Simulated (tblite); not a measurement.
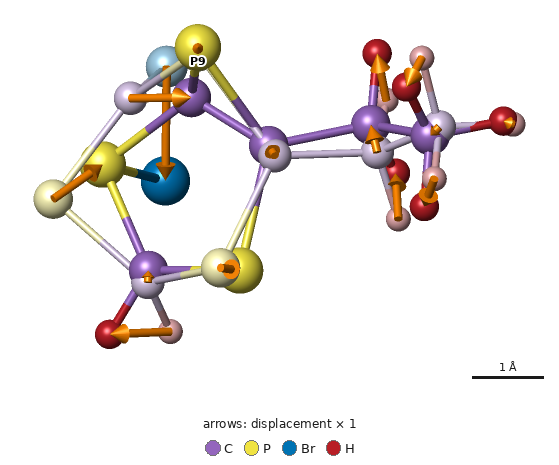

This is a relaxation of C$_{5}$H$_{6}$BrP$_{3}$. The starting structure is drawn faded, the final one solid; orange arrows show the displacements, at their true length. The two geometries are superimposed by the best rigid fit.

The picture is a ball-and-stick view, seen at a tilt.

Method: GFN2-xTB geometry optimisation, gas phase (tblite). 

**Atoms of which element are displaced furthest, and by how much?**

Bromine: up to 1.70 Å, against 1.08 Å for carbon.

**Describe the change and its energy.**

The Br atom moves most after the best rigid fit: 1.70 Å. Largest moves by element: Br 1.70 Å, C 1.08 Å, H 1.04 Å, P 0.98 Å. Near-neighbour distances that change, for instance: Br–P 3.214 → 4.800 Å, Br–C 1.884 → 3.120 Å, C–C 2.716 → 1.485 Å, Br–P 3.208 → 2.232 Å. New bonds form: Br–P (3.21 → 2.23 Å), C–C (2.72 → 1.48 Å). Bonds break: Br–C (1.88 → 3.12 Å). Among the angles between lasting bonds that change: C–P–C 94.8° → 48.4°, P–C–P 119.0° → 133.3°, C–P–C 95.3° → 89.6°. Among other motions, torsion angles change about C–P by about 75°, C–P by about 65°, C–P by about 50°. After 141 geometry steps the energy has fallen by 5.624 eV.
